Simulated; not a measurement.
# Al₅Ga₃As₈: an alloy's bands

An alloy of AlAs and GaAs with 37.5 % of GaAs (Al₅Ga₃As₈, 16 atoms in one periodic arrangement; its atoms are relaxed, its cell lies between those of the end members). It has the zinc-blende structure. The map gives the weight that the alloy's states hold at each wave vector k of the two-atom cell. For this picture levels are drawn 160 meV wide (full width at half height); bright means much weight. Taken from an LDA calculation by the program (a plane-wave cutoff of 420 eV and 4 × 4 × 4 k-points). Zero is the highest filled state on the path.

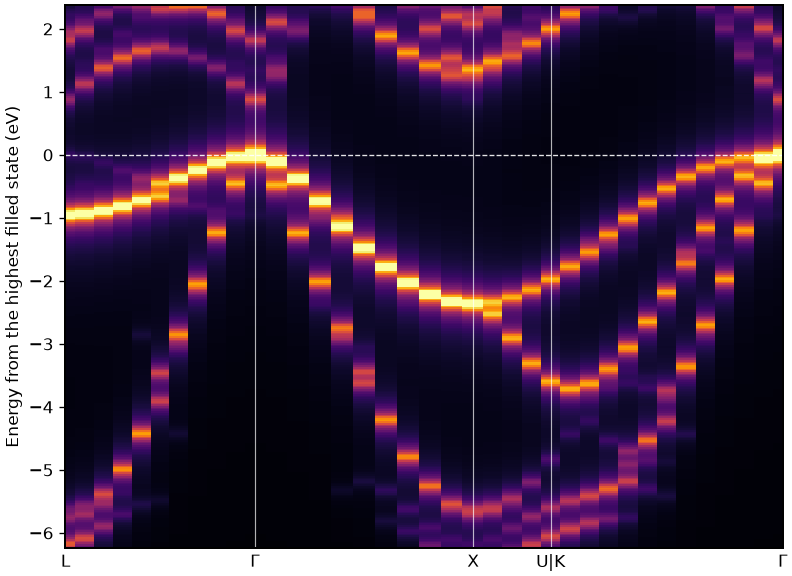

The table counts levels that hold over a fifth of a state; what lies within 0.08 eV is counted together and can hold more than one state. Of the labelled points, L and Γ have the lowest empty level, at 0.88 eV.

| point | highest filled level (eV) | small-cell states held | lowest empty level (eV) | small-cell states held  |
| --- | --- | --- | --- | --- |
| L | −0.93 | 1.96 | 0.88 | 0.30 |
| Γ | 0.00 | 2.91 | 0.88 | 0.53 |
| X | −2.35 | 1.99 | 1.22 | 0.22 |
| U | −1.97 | 0.99 | 2.00 | 0.91 |
| K | −1.97 | 0.99 | 2.00 | 0.91 |

The functional lowers Γ against X, so which of the two valleys is lower can differ in the real alloy. Semilocal gaps are too small as a rule, and one small cell can't show the smooth broadening of a true random alloy. Spin–orbit coupling is left out.

Measured cost: 58 s on 4 threads of Arm Neoverse V2, shared host (SCF, states at listed k-points and DOS, LDA, Al5Ga3As8, 16 atoms, k-mesh 4×4×4, cutoff 420 eV).
